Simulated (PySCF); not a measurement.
Run report: C$_{4}$H$_{6}$O$_{2}$, spin–spin coupling calculation

System: C$_{4}$H$_{6}$O$_{2}$.
Method: PBE0/pcJ-2 indirect spin-spin coupling, non-relativistic, gas phase (PySCF 2.14.0).

The geometry comes from this level: PBE0-D3(BJ)/def2-TZVP. Figures and captions count atoms from 1; the log counts them from 0 in places.

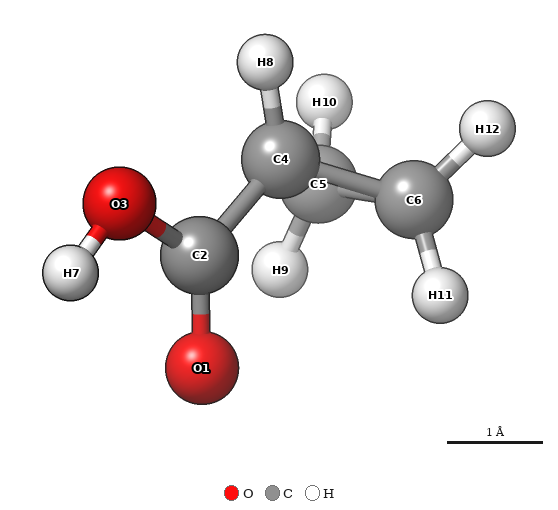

*The structure as given in the input (ball-and-stick view, seen at a tilt; atoms are numbered from 1 in the order of the input).*

Bond lengths as drawn: C–C 1.47 to 1.51 Å, C–H 1.08 Å, C–O 1.20 to 1.34 Å and H–O 0.97 Å.

## Input
```
{"job": {"kind": "j", "xc": "PBE0", "basis": "pcJ-2", "full": false}, "charge": 0, "multiplicity": 1}
O      1.469771    -0.499579    -1.197425
C      1.211769    -0.359955    -0.029508
O      2.120336    -0.566911     0.940108
C     -0.095540     0.047359     0.514661
C     -1.318682    -0.398777    -0.247687
C     -0.901777     1.020324    -0.309841
H      2.938276    -0.827992     0.494224
H     -0.157080     0.114045     1.591916
H     -1.131039    -1.012259    -1.119213
H     -2.186157    -0.665604     0.341346
H     -0.436643     1.365604    -1.223892
H     -1.473755     1.758303     0.237038
```

The first line tells a small driver script what to run in PySCF; the rest is the geometry in Å.

Run on 2 CPU threads, shared host.

Run as:
```bash
OMP_NUM_THREADS=2 python <driver script> task.json out
```

## Log
```
coarse grid: 10240 points
cycle   1  E = -306.1250539276  dE =  1.106e+00  |g| = 9.278e-01  |ddm| = 2.254e+00
cycle   2  E = -305.8081764469  dE =  3.169e-01  |g| = 1.624e+00  |ddm| = 1.360e+00
cycle   3  E = -306.2664940920  dE = -4.583e-01  |g| = 2.812e-01  |ddm| = 9.830e-01
cycle   4  E = -306.2804070944  dE = -1.391e-02  |g| = 7.896e-02  |ddm| = 1.715e-01
cycle   5  E = -306.2813148029  dE = -9.077e-04  |g| = 2.277e-02  |ddm| = 4.054e-02
cycle   6  E = -306.2814246260  dE = -1.098e-04  |g| = 5.324e-03  |ddm| = 1.684e-02
cycle   7  E = -306.2814302320  dE = -5.606e-06  |g| = 1.143e-03  |ddm| = 3.252e-03
final grid: 99480 points
cycle   8  E = -306.2686737078  dE = -1.732e-04  |g| = 1.203e-02  |ddm| = 5.148e-02
cycle   9  E = -306.2686296821  dE =  4.403e-05  |g| = 1.934e-02  |ddm| = 1.466e-02
cycle  10  E = -306.2686996100  dE = -6.993e-05  |g| = 2.679e-03  |ddm| = 9.871e-03
cycle  11  E = -306.2687007744  dE = -1.164e-06  |g| = 9.088e-04  |ddm| = 1.701e-03
cycle  12  E = -306.2687009157  dE = -1.413e-07  |g| = 2.576e-04  |ddm| = 5.237e-04
cycle  13  E = -306.2687009276  dE = -1.188e-08  |g| = 3.931e-05  |ddm| = 1.270e-04
cycle  14  E = -306.2687009278  dE = -2.824e-10  |g| = 9.023e-06  |ddm| = 2.874e-05
```

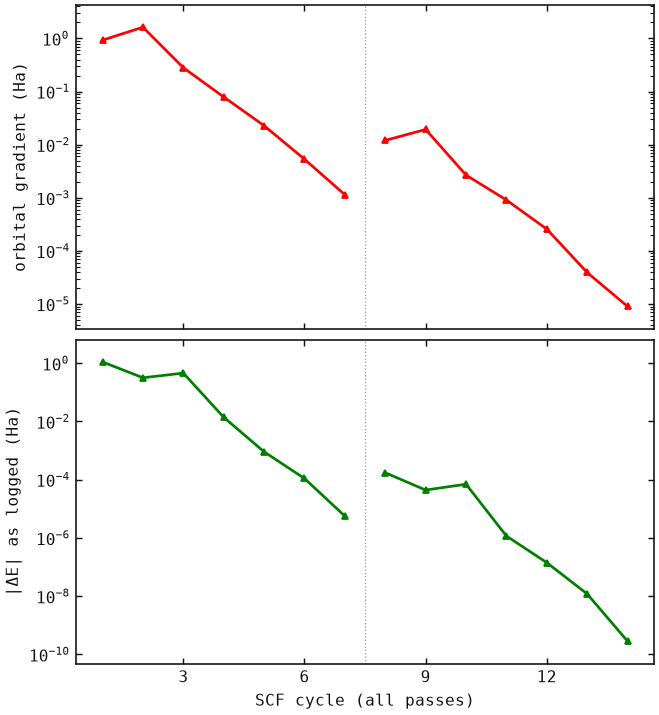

*Convergence of the self-consistent field: orbital gradient and size of the energy change against the SCF cycle. The dotted line marks the change from a coarse to the final integration grid.*

The first 7 cycles use a coarse grid, the final grid takes over at cycle 8, and the field converges after 14 cycles in all.

```
converged SCF energy = -306.2687009278

Indirect spin-spin couplings (Hz)
  i      j    bonds     total        FC       PSO       DSO        SD
  0 O    1 C    1     29.822    16.882    13.048    -0.108         -
  0 O    3 C    2     -1.507    -2.906     1.369     0.030         -
  0 O    4 C    3     -0.930    -0.856    -0.079     0.005         -
  0 O    5 C    3     -0.908    -0.825    -0.089     0.005         -
  0 O    6 H    3      1.570    -0.713     2.284    -0.001         -
  0 O    7 H    3     -1.321    -1.809     0.134     0.354         -
  0 O    8 H    4      0.189     0.103     0.237    -0.151         -
  0 O    9 H    4     -0.223    -0.167    -0.270     0.214         -
  0 O   10 H    4      0.175     0.097     0.224    -0.146         -
  0 O   11 H    4     -0.229    -0.169    -0.275     0.215         -
  1 C    2 O    1     31.579    25.093     6.630    -0.145         -
  1 C    3 C    1     74.230    76.368    -2.508     0.370         -
  1 C    4 C    2     -1.442    -1.263    -0.221     0.042         -
  1 C    5 C    2     -1.478    -1.296    -0.225     0.043         -
  1 C    6 H    2     -6.327    -4.842    -1.106    -0.380         -
  1 C    7 H    2     -1.405    -1.019    -0.422     0.036         -
  1 C    8 H    3      5.811     6.002    -0.429     0.237         -
  1 C    9 H    3      3.191     3.185     0.298    -0.292         -
  1 C   10 H    3      5.815     5.996    -0.419     0.238         -
  1 C   11 H    3      3.199     3.192     0.298    -0.291         -
  2 O    3 C    2    -26.229   -26.587     0.371    -0.013         -
  2 O    4 C    3     -0.251    -0.279    -0.014     0.041         -
  2 O    5 C    3     -0.211    -0.238    -0.013     0.040         -
  2 O    6 H    1    -73.255   -62.999    -9.930    -0.327         -
  2 O    7 H    3     -0.861    -0.989     0.230    -0.103         -
  3 C    4 C    1     10.475    11.015    -0.761     0.222         -
  3 C    5 C    1     10.388    10.919    -0.753     0.222         -
  3 C    6 H    3      9.733     9.846     0.602    -0.714         -
  3 C    7 H    1    165.560   164.008     0.418     1.134         -
  3 C    8 H    2     -2.979    -3.174     0.380    -0.184         -
  3 C    9 H    2     -1.815    -1.939     0.340    -0.216         -
  3 C   10 H    2     -2.926    -3.121     0.383    -0.188         -
  3 C   11 H    2     -1.824    -1.949     0.340    -0.214         -
  4 C    5 C    1     14.571    16.134    -1.745     0.182         -
  4 C    6 H    4      0.354     0.374     0.438    -0.458         -
  4 C    7 H    2     -1.308    -1.441     0.425    -0.292         -
  4 C    8 H    1    164.049   162.717     0.468     0.864         -
  4 C    9 H    1    160.802   159.309     0.689     0.804         -
  4 C   10 H    2     -2.255    -2.218     0.281    -0.318         -
  4 C   11 H    2     -2.440    -2.397     0.332    -0.374         -
  5 C    6 H    4      0.320     0.339     0.438    -0.457         -
  5 C    7 H    2     -1.354    -1.488     0.425    -0.291         -
  5 C    8 H    2     -2.276    -2.238     0.278    -0.317         -
  5 C    9 H    2     -2.401    -2.358     0.332    -0.376         -
  5 C   10 H    1    164.252   162.921     0.467     0.863         -
  5 C   11 H    1    160.484   158.991     0.690     0.803         -
  6 H    7 H    4      0.691     0.736     2.771    -2.816         -
  7 H    8 H    3      4.843     4.781     2.725    -2.663         -
  7 H    9 H    3      8.712     8.703     0.184    -0.175         -
  7 H   10 H    3      4.814     4.753     2.723    -2.662         -
  7 H   11 H    3      8.802     8.793     0.174    -0.165         -
  8 H    9 H    2     -5.338    -5.634     3.373    -3.078         -
  8 H   10 H    3     10.796    10.807     0.117    -0.128         -
  8 H   11 H    3      7.567     7.543     2.869    -2.845         -
  9 H   10 H    3      7.499     7.475     2.865    -2.841         -
  9 H   11 H    3      9.987    10.012     0.479    -0.504         -
 10 H   11 H    2     -5.380    -5.675     3.370    -3.074         -
```

## Results in brief

```tsv
quantity	value
outcome	converged
total energy	−306.268701 hartree
HOMO	−8.16 eV
LUMO	0.16 eV
dipole moment	1.70 D
wall time	44 s (CPU time 100 s)
peak memory	2 GiB
```

Hardware used: 2 threads of Intel Xeon Platinum 8488C. The machine was shared with other jobs.
